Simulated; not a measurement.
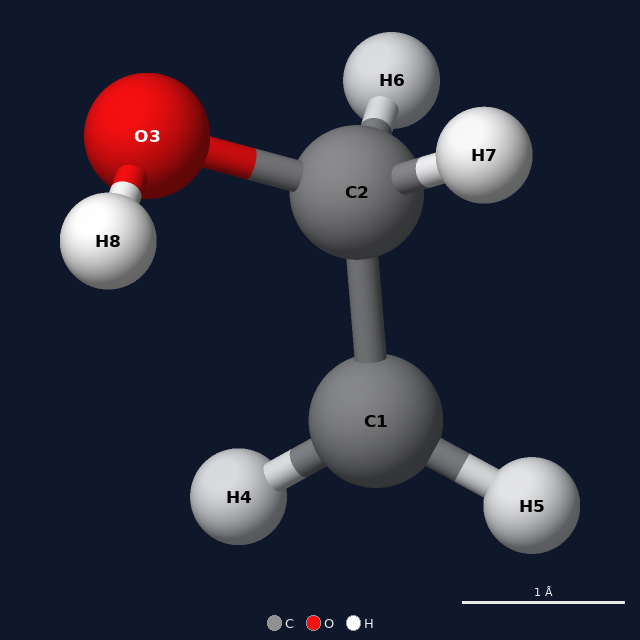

Atoms carry their numbers in the input. Charge 0, doublet. Computed geometry: PBE-D4/def2-SVP optimisation. No frequency run is at hand to confirm it as a minimum.

Which atoms are bonded, and how long are the bonds?

```json
{"bond": "C1–C2", "length (Å)": "1.485", "order": "single"}
{"bond": "C1–H4", "length (Å)": "1.102", "order": "single"}
{"bond": "C1–H5", "length (Å)": "1.101", "order": "single"}
{"bond": "C2–O3", "length (Å)": "1.420", "order": "single"}
{"bond": "C2–H6", "length (Å)": "1.120", "order": "single"}
{"bond": "C2–H7", "length (Å)": "1.122", "order": "single"}
{"bond": "O3–H8", "length (Å)": "0.976", "order": "single"}
```

Run time: the calculation behind this (8 atoms in its input) needed 2.4 s on 4 threads (processor not recorded). The program was a development build.
